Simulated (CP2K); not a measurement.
# SiH3 (silyl radical) at UHF/Ahlrichs-pTZV (ngrids 4)

Aim: the energy difference between two shapes of SiH3 (silyl radical) at UHF/Ahlrichs-pTZV (ngrids 4), from 2 runs. 

The results are computed with CP2K 2026.2.

1 further run of the same task is left out (set aside as unsound or not needed). Runs told in other sessions of the task aren't counted.

## Step 1: Starting point

SiH3: 4 atoms, total charge 0, spin state doublet. As SMILES, `[SiH3]`. The shape is that of a PBE0-D4/def2-TZVP optimisation.

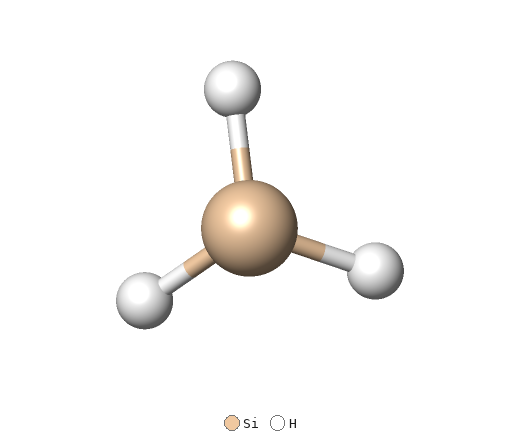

The structure, seen from a chosen angle (silicon light orange, hydrogen white).

## Step 2: Energy and gradient at UHF/Ahlrichs-pTZV (ngrids 4)

molecule.xyz

```xyz
4

Si     0.293780    -0.026900    -0.164030
H      0.559150     0.665300     1.123900
H     -0.224040    -1.401650     0.060130
H     -0.628890     0.763250    -1.019990
```

mol.inp

```
&GLOBAL
  PROJECT mol
  RUN_TYPE ENERGY_FORCE
  PRINT_LEVEL MEDIUM
&END GLOBAL

&FORCE_EVAL
  METHOD QS
  &DFT
    BASIS_SET_FILE_NAME EMSL_BASIS_SETS
    POTENTIAL_FILE_NAME POTENTIAL
    MULTIPLICITY 2
    UKS T
    &QS
      METHOD GAPW
      EPS_DEFAULT 1.0E-10
    &END QS
    &MGRID
      CUTOFF 280
      REL_CUTOFF 50
      NGRIDS 4
    &END MGRID
    &POISSON
      PERIODIC NONE
      POISSON_SOLVER MULTIPOLE
    &END POISSON
    &SCF
      SCF_GUESS ATOMIC
      EPS_SCF 1.0E-07
      MAX_SCF 60
      ADDED_MOS 3
      &DIAGONALIZATION
        ALGORITHM STANDARD
      &END DIAGONALIZATION
      &MIXING
        METHOD DIRECT_P_MIXING
        ALPHA 0.4
      &END MIXING
    &END SCF
    &XC
      &XC_FUNCTIONAL NONE
      &END XC_FUNCTIONAL
      &HF
        FRACTION 1
        &SCREENING
          EPS_SCHWARZ 1.0E-09
        &END SCREENING
        &MEMORY
          MAX_MEMORY 1050
        &END MEMORY
      &END HF
    &END XC
    &PRINT
      &MOMENTS
        PERIODIC F
        REFERENCE COM
        MAX_MOMENT 1
      &END MOMENTS
      &MO ON
        ENERGIES T
        OCCUPATION_NUMBERS T
        NDIGITS 6
        &EACH
          QS_SCF 0
        &END EACH
        ADD_LAST NUMERIC
      &END MO
      &HIRSHFELD OFF
      &END HIRSHFELD
    &END PRINT
  &END DFT
  &SUBSYS
    &CELL
      ABC 8.2 9.2 9.1
      PERIODIC NONE
    &END CELL
    &TOPOLOGY
      COORD_FILE_NAME molecule.xyz
      COORD_FILE_FORMAT XYZ
      &CENTER_COORDINATES
      &END CENTER_COORDINATES
    &END TOPOLOGY
    &KIND Si
      BASIS_SET Ahlrichs-pTZV
      POTENTIAL ALL
    &END KIND
    &KIND H
      BASIS_SET Ahlrichs-pTZV
      POTENTIAL ALL
    &END KIND
  &END SUBSYS
  &PRINT
    &FORCES ON
    &END FORCES
  &END PRINT
&END FORCE_EVAL
```

Command:

```
$ OMP_NUM_THREADS=1 cp2k.psmp -i mol.inp > mol.out 2>&1
```

What it wrote:

```text
CP2K| version string:                                       CP2K version 2026.2
[...]
 GLOBAL| Method name                                                        CP2K
[...]
 GLOBAL| Run type                                                   ENERGY_FORCE
[...]
 DFT| Spin unrestricted (spin-polarized) Kohn-Sham calculation               UKS
 DFT| Multiplicity                                                             2
[...]
 DFT| Charge                                                                   0
[...]
 QS| Method:                                                                GAPW
[...]
 QS| Density cutoff [a.u.]:                                                140.0
[...]
 QS| Relative density cutoff [a.u.]:                                        25.0
[...]
                             - Atoms:                                          4
[...]
                             - Spherical basis functions:                     40
[...]
 Number of electrons:                                                          9
[...]
     1 P_Mix/Diag. 0.40E+00    0.9     0.19573879      -290.5745814914 -2.91E+02
[...]
    16 DIIS/Diag.  0.74E-07    0.3     0.00000008      -290.6293646535 -1.71E-13
  *** SCF run converged in    16 steps ***
[...]
  Overlap energy of the core charge distribution:               0.00000009330272
  Self energy of the core charge distribution:               -129.89182912133572
  Core Hamiltonian energy:                                   -160.51542500943299
  Hartree energy:                                              36.83937886271748
  Exchange-correlation energy:                                  0.00000000000000
  Hartree-Fock Exchange energy:                               -21.40548516180836
[...]
  Ideal and single determinant S**2 :                    0.750000       0.754334
[...]
                     Mulliken Population Analysis
 #  Atom  Element  Kind  Atomic population (alpha,beta) Net charge  Spin moment
       1     Si       1         7.342690     6.284717     0.372593     1.057973
       2     H        2         0.552748     0.572029    -0.124777    -0.019282
       3     H        2         0.552412     0.571737    -0.124149    -0.019325
       4     H        2         0.552151     0.571517    -0.123668    -0.019366
 # Total charge and spin        9.000000     8.000000     0.000000     1.000000
[...]
  Dipole moment [Debye]
    X=  0.2014081E+00 Y= -0.1874398E-01 Z= -0.1198134E+00  Total=      0.2350996
  Decoupling Energy:                                               0.0001778708
 ENERGY| Total FORCE_EVAL ( QS ) energy [hartree]           -290.629364653494974
 FORCES| Atomic forces [hartree/bohr]
 FORCES|   Atom     x               y               z               |f|
 FORCES|      1 -8.22034497E-04  6.04656294E-05  2.79726931E-04   8.70427460E-04
 FORCES|      2 -6.64140849E-04 -8.90496062E-04 -1.58045513E-03   1.93181384E-03
 FORCES|      3  4.36713911E-04  1.88295851E-03 -1.09865692E-04   1.93605843E-03
 FORCES|      4  1.03796584E-03 -1.02306804E-03  1.34629100E-03   1.98407177E-03
 FORCES| Sum    -1.14955908E-05  2.98600286E-05 -6.43028885E-05
 FORCES| Total atomic force                                       7.18236130E-05
[...]
```

Wall time 8.4 s (1 thread of Intel Xeon 6975P-C (Granite Rapids), shared host); peak memory 0.49 GiB.

## Step 3: The distorted shape, same level

molecule.xyz

```xyz
4

Si     0.284206    -0.020013    -0.131434
H      0.544820     0.665944     1.126712
H     -0.216932    -1.409793     0.033540
H     -0.647643     0.774289    -1.022032
```

qs.inp

```
&GLOBAL
 PROJECT qs
 RUN_TYPE ENERGY_FORCE
 PRINT_LEVEL MEDIUM
&END GLOBAL

&FORCE_EVAL
 METHOD Quickstep
 &DFT
  BASIS_SET_FILE_NAME EMSL_BASIS_SETS
  POTENTIAL_FILE_NAME POTENTIAL
  MULTIPLICITY 2
  SPIN_POLARIZED T
  # Quickstep
  &QS
   METHOD GAPW
   EPS_DEFAULT 1.0E-10
  &END QS
  &MGRID
   CUTOFF 280
   REL_CUTOFF 50
   NGRIDS 4
  &END MGRID
  # isolated system
  &POISSON
   PERIODIC NONE
   POISSON_SOLVER MULTIPOLE
  &END POISSON
  # self-consistent field
  &SCF
   SCF_GUESS ATOMIC
   EPS_SCF 1.0E-07
   MAX_SCF 60
   ADDED_MOS 3
   &DIAGONALIZATION
    ALGORITHM STANDARD
   &END DIAGONALIZATION
   &MIXING
    METHOD DIRECT_P_MIXING
    ALPHA 0.4
   &END MIXING
  &END SCF
  &XC
   &XC_FUNCTIONAL NONE
   &END XC_FUNCTIONAL
   &HF
    FRACTION 1
    &SCREENING
     EPS_SCHWARZ 1.0E-09
    &END SCREENING
    &MEMORY
     MAX_MEMORY 1050
    &END MEMORY
   &END HF
  &END XC
  &PRINT
   &MOMENTS
    PERIODIC F
    REFERENCE COM
    MAX_MOMENT 1
   &END MOMENTS
   &MO ON
    ENERGIES T
    OCCUPATION_NUMBERS T
    NDIGITS 6
    &EACH
     QS_SCF 0
    &END EACH
    ADD_LAST NUMERIC
   &END MO
   &HIRSHFELD OFF
   &END HIRSHFELD
  &END PRINT
 &END DFT
 # structure
 &SUBSYS
  &CELL
   ABC 8.2 9.2 9.1
   PERIODIC NONE
  &END CELL
  &TOPOLOGY
   COORD_FILE_NAME molecule.xyz
   COORD_FILE_FORMAT XYZ
   &CENTER_COORDINATES
   &END CENTER_COORDINATES
  &END TOPOLOGY
  &KIND Si
   BASIS_SET Ahlrichs-pTZV
   POTENTIAL ALL
  &END KIND
  &KIND H
   BASIS_SET Ahlrichs-pTZV
   POTENTIAL ALL
  &END KIND
 &END SUBSYS
 &PRINT
  &FORCES ON
  &END FORCES
 &END PRINT
&END FORCE_EVAL
```

Command:

```
$ OMP_NUM_THREADS=1 cp2k.psmp qs.inp > qs.out
```

What it wrote:

```text
CP2K| version string:                                       CP2K version 2026.2
[...]
 GLOBAL| Method name                                                        CP2K
[...]
 GLOBAL| Run type                                                   ENERGY_FORCE
[...]
 DFT| Spin unrestricted (spin-polarized) Kohn-Sham calculation               UKS
 DFT| Multiplicity                                                             2
[...]
 DFT| Charge                                                                   0
[...]
 QS| Method:                                                                GAPW
[...]
 QS| Density cutoff [a.u.]:                                                140.0
[...]
 QS| Relative density cutoff [a.u.]:                                        25.0
[...]
                             - Atoms:                                          4
[...]
                             - Spherical basis functions:                     40
[...]
 Number of electrons:                                                          9
[...]
     1 P_Mix/Diag. 0.40E+00    0.9     0.19485721      -290.5747683066 -2.91E+02
[...]
    17 DIIS/Diag.  0.12E-06    0.3     0.00000006      -290.6286032585 -3.98E-13
  *** SCF run converged in    17 steps ***
[...]
  Overlap energy of the core charge distribution:               0.00000010934504
  Self energy of the core charge distribution:               -129.89182912133572
  Core Hamiltonian energy:                                   -160.51634158646800
  Hartree energy:                                              36.83944020720782
  Exchange-correlation energy:                                  0.00000000000000
  Hartree-Fock Exchange energy:                               -21.40490305838361
[...]
  Ideal and single determinant S**2 :                    0.750000       0.754614
[...]
                     Mulliken Population Analysis
 #  Atom  Element  Kind  Atomic population (alpha,beta) Net charge  Spin moment
       1     Si       1         7.349346     6.281596     0.369058     1.067750
       2     H        2         0.549986     0.571299    -0.121285    -0.021313
       3     H        2         0.550276     0.572429    -0.122705    -0.022153
       4     H        2         0.550392     0.574676    -0.125068    -0.024284
 # Total charge and spin        9.000000     8.000000    -0.000000     1.000000
[...]
  Dipole moment [Debye]
    X=  0.2118386E+00 Y= -0.2304543E-01 Z=  0.3091966E-01  Total=      0.2153200
  Decoupling Energy:                                               0.0001670414
 ENERGY| Total FORCE_EVAL ( QS ) energy [hartree]           -290.628603258469582
 FORCES| Atomic forces [hartree/bohr]
 FORCES|   Atom     x               y               z               |f|
 FORCES|      1 -7.43120308E-03 -1.78567675E-04 -1.85504872E-02   1.99843749E-02
 FORCES|      2 -2.15216037E-06  3.08984705E-03  8.76408729E-03   9.29281365E-03
 FORCES|      3  5.75104820E-04  2.64435640E-03  2.10942016E-03   3.43118344E-03
 FORCES|      4  6.84186803E-03 -5.49641294E-03  7.70122663E-03   1.16760698E-02
 FORCES| Sum    -1.63823856E-05  5.92228401E-05  2.42468785E-05
 FORCES| Total atomic force                                       6.60578418E-05
[...]
```

Wall time 8.4 s (1 thread of Intel Xeon 6975P-C (Granite Rapids), shared host); peak memory 0.48 GiB.

## Step 4: Results

At UHF/Ahlrichs-pTZV (ngrids 4):

```
                                           quantity          value
                          first shape: total energy  -290.62936 Eh
                         first shape: dipole moment         0.24 D
    first shape: HOMO energy (highest over α and β)       -9.09 eV
     first shape: LUMO energy (lowest over α and β)        1.13 eV
                                  first shape: ⟨S²⟩          0.754
              first shape: largest force on an atom     0.102 eV/Å
                      distorted shape: total energy  -290.62860 Eh
                     distorted shape: dipole moment         0.22 D
distorted shape: HOMO energy (highest over α and β)       -9.00 eV
 distorted shape: LUMO energy (lowest over α and β)        1.18 eV
                              distorted shape: ⟨S²⟩          0.755
          distorted shape: largest force on an atom     1.028 eV/Å
             energy change with the atoms displaced       0.021 eV
```

What this shows: With the atoms displaced the energy rises by 0.02 eV (2.0 kJ/mol). The first shape isn't relaxed at this level, so the change isn't measured from a minimum.
